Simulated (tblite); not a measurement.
**Run report: C$_{2}$H$_{7}$NSi$_{2}$, molecular dynamics (part 1 of 2)**

- system: C$_{2}$H$_{7}$NSi$_{2}$, SMILES N#CC([SiH3])[SiH3]
- method: GFN2-xTB Langevin dynamics, gas phase (tblite 0.8.0)

It belongs to a series of runs on one base structure; here: constitutional isomer.

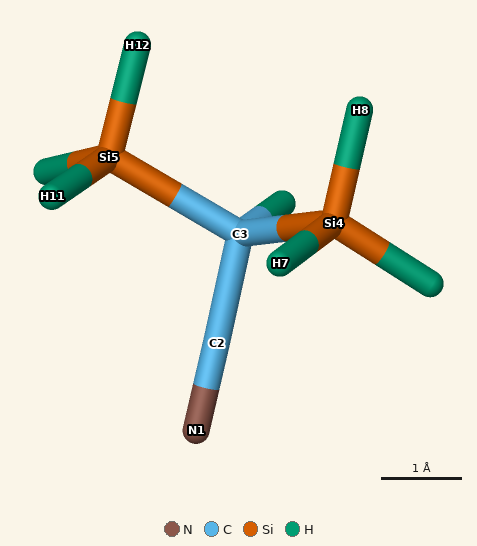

**Figure 1.** The starting structure (stick view, seen at a tilt; atoms are numbered from 1 in the order of the input). Bond lengths as drawn: C–C 1.42 Å, C–H 1.09 Å, C–N 1.15 Å, C–Si 1.92 Å and H–Si 1.46 Å.

Input:
```
{"job": {"kind": "md", "xc": "GFN2-xTB", "basis": "xTB", "temperature": 200, "steps": 2000, "every": 50}, "charge": 0, "multiplicity": 1}
N      0.057137     2.184124    -1.761716
C      0.007981     1.158376    -1.251956
C     -0.045958    -0.095988    -0.586972
Si    -1.599254    -0.138402     0.537879
Si     1.615916    -0.377484     0.329052
H     -0.153486    -0.873009    -1.349555
H     -1.482144     0.903555     1.554820
H     -1.643406    -1.466137     1.152147
H     -2.785942     0.076697    -0.289620
H      2.704118    -0.329290    -0.647140
H      1.784857     0.660280     1.342855
H      1.541380    -1.703407     0.944179
```

The first line tells a small driver script what to run in tblite; the rest is the geometry in Å.

Launched with:
```bash
OMP_NUM_THREADS=1 python <driver script> task.json out
```

Log:
```
t/fs     T/K      E/eV
    0.0   174.3   -386.10785
   25.0   119.2   -385.89681
   50.0   142.7   -385.76301
   75.0   197.2   -385.80498
  100.0   172.1   -385.77455
  125.0   295.1   -385.92537
  150.0   250.9   -385.72260
  175.0   227.6   -385.72672
  200.0   199.0   -385.60633
  225.0   368.5   -385.78915
  250.0   335.2   -385.82975
  275.0   277.0   -385.79197
  300.0   341.8   -385.80640
  325.0   254.8   -385.64009
  350.0   410.1   -385.63363
  375.0   327.9   -385.60141
  400.0   364.7   -385.68971
  425.0   251.5   -385.58706
  450.0   262.0   -385.43045
  475.0   293.6   -385.50716
  500.0   264.8   -385.68998
  525.0   180.1   -385.41153
  550.0   271.5   -385.58011
  575.0   380.2   -385.79906
  600.0   273.5   -385.79603
  625.0   305.1   -385.77021
  650.0   345.5   -385.85622
  675.0   233.7   -385.71048
  700.0   245.5   -385.77059
  725.0   238.1   -385.75047
  750.0   229.2   -385.79932
  775.0   208.6   -385.68540
  800.0   297.8   -385.77968
  825.0   186.7   -385.69658
  850.0   285.7   -385.72592
  875.0   290.2   -385.66942
  900.0   275.8   -385.82840
  925.0   178.1   -385.78760
  950.0   199.2   -385.77370
  975.0   225.5   -385.83338
 1000.0   169.4   -385.81931
```

Trajectory as extended XYZ (Å, eV, eV/Å), 38 of the 41 frames kept, from step=0 to step=40:
```
12
Properties=species:S:1:pos:R:3:forces:R:3 step=0 time_fs=0.0 energy=-386.10785 temperature=174.3
N     0.0571    2.1841   -1.7617   -0.0042  -0.0020   0.0015
C     0.0080    1.1584   -1.2520   -0.0006   0.0022  -0.0018
C    -0.0460   -0.0960   -0.5870    0.0004  -0.0003   0.0016
Si   -1.5993   -0.1384    0.5379    0.0006   0.0007   0.0008
Si    1.6159   -0.3775    0.3291   -0.0002  -0.0035   0.0002
H    -0.1535   -0.8730   -1.3496    0.0000   0.0002  -0.0004
H    -1.4821    0.9036    1.5548   -0.0006   0.0016  -0.0012
H    -1.6434   -1.4661    1.1521    0.0022  -0.0011  -0.0012
H    -2.7859    0.0767   -0.2896   -0.0005   0.0025  -0.0014
H     2.7041   -0.3293   -0.6471    0.0006  -0.0007   0.0020
H     1.7849    0.6603    1.3429    0.0011   0.0016   0.0004
H     1.5414   -1.7034    0.9442    0.0013  -0.0013  -0.0004
12
Properties=species:S:1:pos:R:3:forces:R:3 step=1 time_fs=25.0 energy=-385.89681 temperature=119.2
N     0.0348    2.2155   -1.7669   -0.0906   0.6846  -0.5044
C    -0.0410    1.1817   -1.2924    0.3589  -1.0948   1.0305
C    -0.0235   -0.0509   -0.5538   -0.5900  -0.2238  -0.7438
Si   -1.6123   -0.1540    0.5418   -0.0963   1.1381   0.4969
Si    1.6574   -0.3869    0.3275   -0.0872  -0.8637   0.1623
H    -0.2338   -0.8736   -1.2942    0.4856   0.5449   0.4331
H    -1.7874    1.0044    1.5280    0.2214  -0.7279  -0.7775
H    -1.5833   -1.3877    1.2677    0.1964  -0.5636   0.4052
H    -2.7619   -0.2818   -0.3441   -0.1225   0.2080  -0.1595
H     2.8133   -0.3605   -0.5806   -0.1889   0.1787   0.0075
H     1.8514    0.4998    1.4852   -0.0870  -0.0876  -0.2251
H     1.5445   -1.8438    0.7586    0.0002   0.8071  -0.1253
12
Properties=species:S:1:pos:R:3:forces:R:3 step=2 time_fs=50.0 energy=-385.76301 temperature=142.7
N    -0.0454    2.1800   -1.8195    0.2394  -0.4966   0.8575
C     0.0362    1.2441   -1.1487   -0.4850  -0.1787  -0.7058
C    -0.0036   -0.0760   -0.5513   -0.2072   0.9886  -0.6113
Si   -1.6449   -0.1906    0.5329    1.7059  -0.7890  -0.0110
Si    1.6626   -0.3677    0.3255    0.4085   0.3870  -0.5309
H    -0.0118   -0.7058   -1.4674   -0.2361  -0.0697   0.6241
H    -1.5896    1.0810    1.2717   -0.2092  -0.3299   0.1399
H    -1.3229   -1.5177    1.2864   -0.5671   1.1159  -0.4101
H    -2.7491   -0.2581   -0.3950   -0.3491  -0.0853  -0.0441
H     2.7808   -0.0893   -0.6226   -0.3266  -0.1061   0.2370
H     1.8064    0.5833    1.4216   -0.0540  -0.1058   0.1623
H     1.6539   -1.7811    0.6194    0.0804  -0.3304   0.2925
12
Properties=species:S:1:pos:R:3:forces:R:3 step=3 time_fs=75.0 energy=-385.80498 temperature=197.2
N    -0.0500    2.2078   -1.8022   -0.0550  -1.4074   0.8322
C    -0.0596    1.2040   -1.2240    0.2267   1.4676  -0.4158
C    -0.0422   -0.0470   -0.5223    0.8933   0.9605  -0.8576
Si   -1.5457   -0.2143    0.5175   -1.6131  -0.4746   0.9190
Si    1.6437   -0.3386    0.3264    0.3023  -0.3415  -0.3417
H    -0.1800   -0.7209   -1.3463    0.1586  -0.9189  -0.3861
H    -1.7754    0.7174    1.5811    0.1354   0.7278   0.2281
H    -1.5902   -1.4625    1.2341    0.3649  -0.6704   0.1927
H    -2.7465   -0.3365   -0.2870   -0.1881   0.2531  -0.3901
H     2.6582   -0.1773   -0.7227   -0.0414  -0.0057   0.0900
H     1.8731    0.5440    1.4347   -0.0228   0.5378   0.3032
H     1.7250   -1.6738    0.9170   -0.1610  -0.1283  -0.1740
12
Properties=species:S:1:pos:R:3:forces:R:3 step=4 time_fs=100.0 energy=-385.77455 temperature=172.1
N    -0.1293    2.2248   -1.7595    0.1530  -0.9256   0.1007
C    -0.0342    1.1582   -1.3248   -0.1948   1.5249   0.1981
C     0.0323   -0.0614   -0.6244   -0.7531  -0.3317   0.3856
Si   -1.6005   -0.2770    0.5558    1.0444   1.7274  -0.1410
Si    1.6847   -0.2750    0.3499   -1.0804  -0.2792   0.7554
H    -0.0980   -0.8088   -1.4095    0.2092  -0.4139   0.1243
H    -1.5368    0.8487    1.6557   -0.1063  -1.0785  -0.9900
H    -1.3944   -1.5937    1.1112   -0.1750  -0.2981   0.1465
H    -2.7528   -0.0627   -0.3416    0.1513  -0.1658   0.2879
H     2.8775   -0.2119   -0.4475    0.3542  -0.0788  -0.3514
H     1.7151    0.8332    1.3447    0.0226  -0.4157  -0.2387
H     1.4365   -1.6386    0.9817    0.3750   0.7351  -0.2774
12
Properties=species:S:1:pos:R:3:forces:R:3 step=5 time_fs=125.0 energy=-385.92537 temperature=295.1
N    -0.2187    2.1282   -1.7532   -0.2162   2.0622  -1.0186
C    -0.0794    1.1310   -1.2415    0.2953  -1.9068   0.9090
C     0.0176   -0.1295   -0.5913    0.2738   0.2920   0.1683
Si   -1.5496   -0.2754    0.4767    0.4530  -0.8092   0.6948
Si    1.6851   -0.2013    0.3857   -0.1658   1.5427  -0.3000
H     0.0331   -0.8774   -1.3778   -0.0369  -0.2744  -0.0665
H    -1.4910    0.7577    1.5212   -0.0012  -0.1944  -0.0403
H    -1.3370   -1.6890    1.0066   -0.4155   0.7836  -0.1623
H    -2.7518   -0.0644   -0.2960   -0.2556  -0.1088  -0.1919
H     2.6639    0.0289   -0.6921    0.0715  -0.1398   0.2357
H     1.7010    0.9907    1.3226   -0.0041  -0.6811  -0.4548
H     1.8863   -1.4145    1.1140    0.0019  -0.5662   0.2268
12
Properties=species:S:1:pos:R:3:forces:R:3 step=6 time_fs=150.0 energy=-385.72260 temperature=250.9
N    -0.2565    2.0806   -1.8012    0.0073  -0.0776   0.2287
C    -0.1212    1.0967   -1.2275    0.2489  -0.7253  -0.2042
C     0.0457   -0.1780   -0.5607    0.9354   0.4932  -0.8848
Si   -1.5323   -0.3163    0.4654   -0.1837  -1.5422  -0.1288
Si    1.6808   -0.0891    0.4006    1.3234  -2.0002  -0.6969
H     0.2607   -0.9579   -1.3231   -0.6700   0.3923   0.2831
H    -1.3584    0.6185    1.5140   -0.1362   0.7710   0.6928
H    -1.8118   -1.6512    1.0557    0.3072   0.2706  -0.1087
H    -2.5245   -0.1758   -0.5586   -0.7004   0.3221  -0.2595
H     2.9152    0.0545   -0.4475   -0.6801   0.1170   0.1555
H     1.6269    0.9180    1.3541   -0.0829   1.3336   1.2102
H     1.9463   -1.4310    1.0590   -0.3688   0.6454  -0.2875
12
Properties=species:S:1:pos:R:3:forces:R:3 step=8 time_fs=200.0 energy=-385.60633 temperature=199.0
N    -0.2872    2.0605   -1.8491   -0.1177  -0.1844  -0.1551
C    -0.1467    1.0594   -1.3026    0.1858   1.7122  -0.3662
C     0.0724   -0.0449   -0.4982    0.0794  -1.1756   0.9842
Si   -1.5836   -0.4605    0.4044    0.7331  -1.0071   0.8554
Si    1.7423    0.0301    0.4892   -0.2360   2.3997  -0.2102
H     0.1142   -0.8953   -1.1675    0.4471  -0.4452  -0.2749
H    -1.8971    0.5411    1.4366   -0.1039  -0.1879  -0.3860
H    -1.2966   -1.8266    1.0388   -0.1132   0.8564  -0.1167
H    -2.4372   -0.8771   -0.6878   -0.5305   0.3268  -0.1428
H     2.8519    0.2395   -0.4653   -0.2542   0.3197  -0.0374
H     1.7242    1.1632    1.5766   -0.1088  -1.0268  -1.0255
H     2.1542   -1.1876    1.0249    0.0188  -1.5880   0.8752
12
Properties=species:S:1:pos:R:3:forces:R:3 step=9 time_fs=225.0 energy=-385.78915 temperature=368.5
N    -0.2435    1.9987   -1.9190   -0.2000   0.9456  -0.2168
C    -0.1299    1.1403   -1.1771    0.2177  -0.7216  -0.2586
C     0.0988   -0.0863   -0.4984   -0.1639  -0.1142   0.0131
Si   -1.5497   -0.5495    0.3609   -0.1037  -0.1296   0.3197
Si    1.6989    0.1051    0.5108   -0.0003  -1.1876   0.8881
H     0.2866   -0.7868   -1.3116    0.0400  -0.3124  -0.0319
H    -1.9802    0.6871    0.9676   -0.0351   0.3717   0.5315
H    -1.4414   -1.6449    1.3754    0.0399   0.4060  -0.6065
H    -2.5928   -0.6847   -0.6577    0.1050  -0.4363  -0.1149
H     2.8471    0.2924   -0.3796   -0.0667  -0.1477   0.0744
H     1.5276    1.2506    1.3676    0.0164   0.3774   0.2593
H     1.7308   -1.1537    1.4387    0.1506   0.9486  -0.8573
12
Properties=species:S:1:pos:R:3:forces:R:3 step=10 time_fs=250.0 energy=-385.82975 temperature=335.2
N    -0.1586    2.1166   -1.8533    0.0005  -0.0840  -0.1494
C    -0.0493    1.1011   -1.3374    0.0185  -1.7080   1.4771
C     0.0913   -0.1416   -0.5144    0.1475   1.1535  -1.6079
Si   -1.5706   -0.5997    0.3438   -0.2917   1.0204  -0.4778
Si    1.6362    0.1522    0.5691    0.1936  -0.4877  -0.3769
H     0.4257   -0.9433   -1.2228   -0.5605   0.4480   0.3901
H    -1.9898    0.4727    1.3379    0.1473  -0.4380  -0.8159
H    -1.3391   -1.7256    1.1906    0.1467  -0.7611   0.2871
H    -2.4904   -0.9117   -0.8106    0.2784   0.2157   0.6986
H     2.7209    0.4582   -0.3613    0.1325  -0.0661  -0.0062
H     1.4277    1.2890    1.3944   -0.1585   0.6382   0.6164
H     1.9262   -1.0710    1.3235   -0.0544   0.0692  -0.0351
12
Properties=species:S:1:pos:R:3:forces:R:3 step=11 time_fs=275.0 energy=-385.79197 temperature=277.0
N    -0.1132    2.1175   -1.7506    0.0666  -1.5012   0.4417
C    -0.0448    1.0514   -1.2995   -0.2665   1.0167  -0.1132
C     0.0615   -0.1873   -0.5726    1.1750   0.8172  -0.9313
Si   -1.5561   -0.5868    0.3139    0.4221  -1.7758  -0.1719
Si    1.6173    0.1864    0.5611   -0.7670   1.4603   0.0314
H     0.3602   -0.9730   -1.3125   -0.3260   0.4183   0.6016
H    -1.9053    0.3627    1.2914   -0.1626   0.8338   0.8873
H    -1.3135   -1.9722    0.8758   -0.1322   0.6927  -0.1419
H    -2.6338   -0.6978   -0.6291   -0.4065  -0.0122  -0.4588
H     2.8031    0.5369   -0.2265   -0.1851   0.2646  -0.0422
H     1.2523    1.2114    1.6575    0.2898  -0.7699  -0.9480
H     1.9193   -1.0767    1.0759    0.2923  -1.4443   0.8452
12
Properties=species:S:1:pos:R:3:forces:R:3 step=12 time_fs=300.0 energy=-385.80640 temperature=341.8
N    -0.1275    2.0867   -1.7683   -0.2092   0.1158   0.1060
C    -0.0722    1.0890   -1.2061    0.1626   0.6236  -0.6095
C     0.1354   -0.1683   -0.6044   -0.8901  -0.1029   0.3957
Si   -1.5349   -0.5910    0.3011    0.0265   1.1463  -0.4400
Si    1.5808    0.1458    0.5523    0.3222  -0.1634   1.4910
H     0.3481   -0.8206   -1.4336    0.1653  -0.6260  -0.1299
H    -1.6528    0.4843    1.3184    0.0307  -0.4238   0.0153
H    -1.4093   -1.9282    0.8751   -0.1943   0.0377  -0.1507
H    -2.5869   -0.1380   -0.6852    0.3520  -0.7098   0.4087
H     2.7250    0.6791   -0.1257    0.4462   0.1414  -0.4289
H     1.1628    1.1686    1.5504    0.0337  -0.3003  -0.2894
H     1.9928   -1.0661    1.3195   -0.2456   0.2613  -0.3683
12
Properties=species:S:1:pos:R:3:forces:R:3 step=13 time_fs=325.0 energy=-385.64009 temperature=254.8
N    -0.2078    2.1205   -1.7556   -0.5233   3.9501  -1.9125
C    -0.1002    1.1206   -1.2701    0.4444  -2.9570   1.3984
C     0.0921   -0.1073   -0.6348   -0.1462  -0.6702   1.4090
Si   -1.5134   -0.6008    0.3023   -0.1145   0.0832   0.4598
Si    1.6369    0.1476    0.5915    0.5300  -2.4563  -2.3437
H     0.2174   -0.8668   -1.3913    0.4304  -0.2836  -0.1840
H    -1.6338    0.1811    1.5617   -0.0591  -0.0569  -0.5144
H    -1.4119   -1.9859    0.6887    0.3981  -0.5400   0.2632
H    -2.7264   -0.7238   -0.5027   -0.0276   0.5315  -0.1785
H     2.6792    0.3798   -0.4680   -0.2113   0.1040   0.7007
H     1.2217    1.1582    1.4292   -0.3898   1.6197   1.3137
H     2.0205   -1.1139    1.3407   -0.3312   0.6756  -0.4117
12
Properties=species:S:1:pos:R:3:forces:R:3 step=14 time_fs=350.0 energy=-385.63363 temperature=410.1
N    -0.2952    2.1864   -1.7140    0.0426   0.3506  -0.3156
C    -0.0860    1.1637   -1.2447   -0.4987   0.1947  -0.0418
C     0.0915   -0.0237   -0.5282    0.2359  -1.1590  -0.0624
Si   -1.5416   -0.7019    0.3214    1.7718  -0.2584   0.7312
Si    1.6758    0.1558    0.4886    0.7950   0.7454   1.8278
H     0.3883   -0.8605   -1.2024   -0.3243   0.4718  -0.0818
H    -1.9318    0.1149    1.4537    0.1088   0.0165   0.3819
H    -1.1682   -2.1211    0.6814   -0.3879   0.7331  -0.2185
H    -2.4982   -0.4006   -0.6522   -1.1951  -0.1124  -1.1594
H     2.9945    0.1910   -0.1992   -0.5691   0.0587  -0.0497
H     1.6991    1.3291    1.5445   -0.1814  -0.9959  -1.1142
H     1.5911   -1.0970    1.2480    0.2025  -0.0450   0.1025
12
Properties=species:S:1:pos:R:3:forces:R:3 step=15 time_fs=375.0 energy=-385.60141 temperature=327.9
N    -0.3559    2.2350   -1.7168    0.1743  -2.0705   1.8418
C    -0.2101    1.2596   -1.0847    0.0999   1.6205  -2.4475
C     0.0805   -0.0148   -0.5411    0.3546  -1.2719   0.3528
Si   -1.5117   -0.7347    0.2681   -0.6893  -0.8659  -1.1722
Si    1.7542    0.1350    0.5063   -1.8894   0.7370   0.7103
H     0.3436   -0.8297   -1.3158   -0.4332   1.4954   0.5373
H    -1.8974   -0.1875    1.5274   -0.1386   0.5754   0.5349
H    -1.2840   -2.1795    0.5671    0.0785   0.3778  -0.2248
H    -2.6822   -0.6719   -0.7699    1.0177   0.0425   0.8738
H     2.6560    0.1972   -0.5816    0.9997   0.0936  -0.5132
H     1.5679    1.4028    1.3191    0.3128  -0.7180  -0.4329
H     1.8464   -1.0221    1.3920    0.1129  -0.0158  -0.0602
12
Properties=species:S:1:pos:R:3:forces:R:3 step=16 time_fs=400.0 energy=-385.68971 temperature=364.7
N    -0.3840    2.2708   -1.5927    0.0277  -1.5060   0.7139
C    -0.2298    1.2240   -1.1188    0.3567   0.7439  -0.4697
C     0.0927   -0.0472   -0.5171    0.6265  -0.7070  -2.0310
Si   -1.4914   -0.7727    0.2700    0.3555   1.1763   0.0454
Si    1.7156    0.1674    0.4575    0.6709  -1.8004   0.0324
H     0.4270   -0.7623   -1.3878   -0.7701   1.1271   1.1161
H    -1.6010    0.1845    1.4159   -0.3169  -0.6458  -0.2142
H    -1.2236   -2.1727    0.4702   -0.0530  -0.3728   0.2903
H    -2.4935   -0.5526   -0.7725   -0.2355  -0.1039   0.1683
H     2.8846    0.2417   -0.4204   -0.1039   0.2171  -0.1586
H     1.4988    1.3178    1.2245   -0.0277   1.1410   0.9110
H     2.0850   -1.0718    1.2807   -0.5302   0.7304  -0.4039
12
Properties=species:S:1:pos:R:3:forces:R:3 step=17 time_fs=425.0 energy=-385.58706 temperature=251.5
N    -0.4207    2.2164   -1.3819   -0.8525   3.8394  -1.1065
C    -0.1144    1.1606   -1.1758    0.3299  -4.0381   1.3945
C     0.1208   -0.1602   -0.6430    0.3282   1.0692  -0.7536
Si   -1.4593   -0.7495    0.2340   -0.0680  -0.8809   1.0262
Si    1.6687    0.2462    0.4514    0.5016  -0.3193  -0.0462
H     0.3531   -0.7881   -1.5286    0.0375   0.0025   0.6629
H    -1.8914   -0.2179    1.5320    0.2677   0.5769  -0.0771
H    -1.2038   -2.1283    0.7589    0.0460   0.2162  -0.6275
H    -2.6266   -0.5948   -0.5974   -0.1734  -0.0721  -0.4382
H     2.7345    0.5737   -0.5870   -0.4969  -0.2842   0.7097
H     1.6419    1.3754    1.4392   -0.2153  -0.4644  -0.5584
H     1.7532   -1.0220    1.2262    0.2951   0.3548  -0.1856
12
Properties=species:S:1:pos:R:3:forces:R:3 step=18 time_fs=450.0 energy=-385.43045 temperature=262.0
N    -0.4713    2.2470   -1.2875   -0.4709   0.9608  -0.7214
C    -0.2299    1.1335   -1.2190    0.5969  -0.4085   1.3714
C     0.1893   -0.1265   -0.6899   -1.3075   1.0583   1.1260
Si   -1.4171   -0.7749    0.2365    0.3153  -1.6562  -2.3300
Si    1.6627    0.2489    0.4751   -0.6521   1.4993  -1.0773
H     0.4197   -0.6683   -1.5368    0.6151  -1.7524  -1.4182
H    -1.6747    0.1657    1.2672   -0.2826   0.2564   0.6442
H    -1.1888   -2.2696    0.3461    0.1468   0.7492   0.6044
H    -2.4547   -0.9671   -0.8672    0.3019   0.6133   0.6698
H     2.7729    0.6910   -0.3874   -0.1297   0.1790   0.1664
H     0.9923    1.2623    1.3155    0.5082  -0.1144   0.0693
H     2.1444   -0.8713    1.1490    0.3585  -1.3847   0.8953
12
Properties=species:S:1:pos:R:3:forces:R:3 step=19 time_fs=475.0 energy=-385.50716 temperature=293.6
N    -0.5809    2.2786   -1.3186    0.8321  -2.5752   0.6162
C    -0.2327    1.1932   -1.0531   -1.1748   3.1017  -0.9416
C     0.1873   -0.1069   -0.7027   -0.6654   0.4402   1.0468
Si   -1.3480   -0.8869    0.1717   -0.2299   2.4416   0.5114
Si    1.6324    0.2782    0.4564    0.3931  -0.7682   0.6458
H     0.5122   -0.5684   -1.5927    0.3474  -0.8605  -0.9220
H    -1.6772    0.1846    1.2464    0.1301  -0.6490  -0.6923
H    -0.9228   -1.9237    1.0369    0.1505  -1.1457   0.1260
H    -2.4597   -0.7119   -0.7635    0.0627  -0.5661  -0.0021
H     2.5840    1.0752   -0.2459    0.7870   0.0640  -0.7742
H     1.3875    1.2456    1.4916   -0.5481   0.0571   0.6200
H     2.1032   -1.0242    1.0127   -0.0846   0.4600  -0.2341
```

The tblite run behind this (12 atoms in its input) took 33 s of wall time on one thread (processor not recorded).
